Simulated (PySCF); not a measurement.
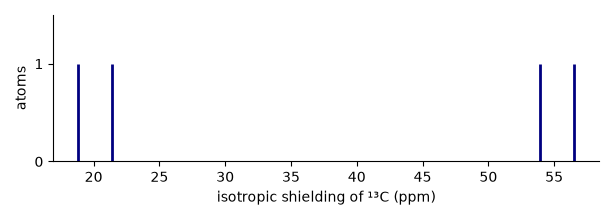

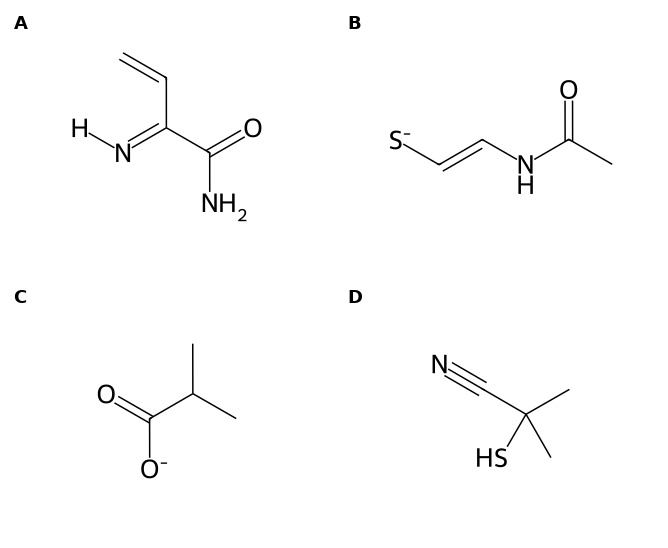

The sticks are computed shieldings of one of the molecules, for one fixed geometry (GFN2-xTB) with near-equal lines merged to their mean. Low shielding means a high chemical shift. Method: GIAO PBE0/pcSseg-1 NMR shielding, non-relativistic, gas phase (PySCF 2.14.0).

Question: Which molecule gives this pattern?

Answer: A, `[H]/N=C(\C=C)C(N)=O`. Its 4 C atoms give lines at 18.8, 21.4, 53.9, 56.5 ppm.

Cost: 4 timed runs behind this (PBE0/pcSseg-1 NMR shielding; inputs of 13 atoms) took 6.1 to 25 s of wall time each, on one thread of various AMD EPYC, Arm Neoverse and Intel Xeon processors. The hosts were shared with other jobs.
